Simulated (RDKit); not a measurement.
## Single-point calculation of CO

The run: single-point calculation of CO, SMILES [C-]#[O+]. Method and program: UFF (RDKit 2026.09.1).

The geometry comes from this level: PBE0-D4/def2-TZVP.

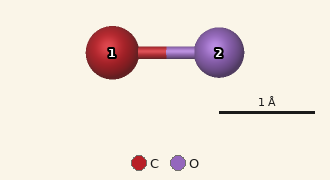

Figure 1. The input geometry (ball-and-stick view, seen on its broad side; atoms are numbered from 1 in the order of the input). Bond lengths as drawn: C–O 1.12 Å.

## Key numbers

- outcome: converged
- total energy: 0.000037 hartree
- largest force: 0.423 eV/Å
- hardware: 1 thread of AMD EPYC (Zen 3), 64 GiB of memory available, shared host
- peak memory: 0.073 GiB

## The input (ff.py)
```python
import json
import numpy as np
from rdkit import Chem
from rdkit.Chem import AllChem

molecule = Chem.MolFromMolFile("mol.sdf", removeHs=False)
symbols = [a.GetSymbol() for a in molecule.GetAtoms()]
start = molecule.GetConformer().GetPositions().copy()

ff = AllChem.UFFGetMoleculeForceField(molecule)
e = ff.CalcEnergy()
g = np.array(ff.CalcGrad()).reshape(-1, 3)
print(f"UFF energy {e:.5f} kcal/mol, gradient norm {np.linalg.norm(g):.4f} kcal/mol/angstrom")
json.dump(dict(symbols=symbols, start=start.tolist(), energy=e, gradient=g.tolist()), open("results.json", "w"))
```

## File mol.sdf
```

     RDKit          3D

  2  1  0  0  0  0  0  0  0  0999 V2000
    0.4799   -0.1551    0.2472 C   0  0  0  0  0  0  0  0  0  0  0  0
   -0.4799    0.1551   -0.2472 O   0  0  0  0  0  0  0  0  0  0  0  0
  2  1  3  0
M  CHG  2   1  -1   2   1
M  END
$$$$
```

Launched with:
```bash
python ff.py
```

## What the program printed
```
UFF energy 0.02334 kcal/mol, gradient norm 13.7814 kcal/mol/angstrom
```

Timing: the RDKit run behind this (2 atoms in its input) took 0.18 s on one thread of AMD EPYC 7R43 (Zen 3). The machine was shared with other jobs, which can slow a run.
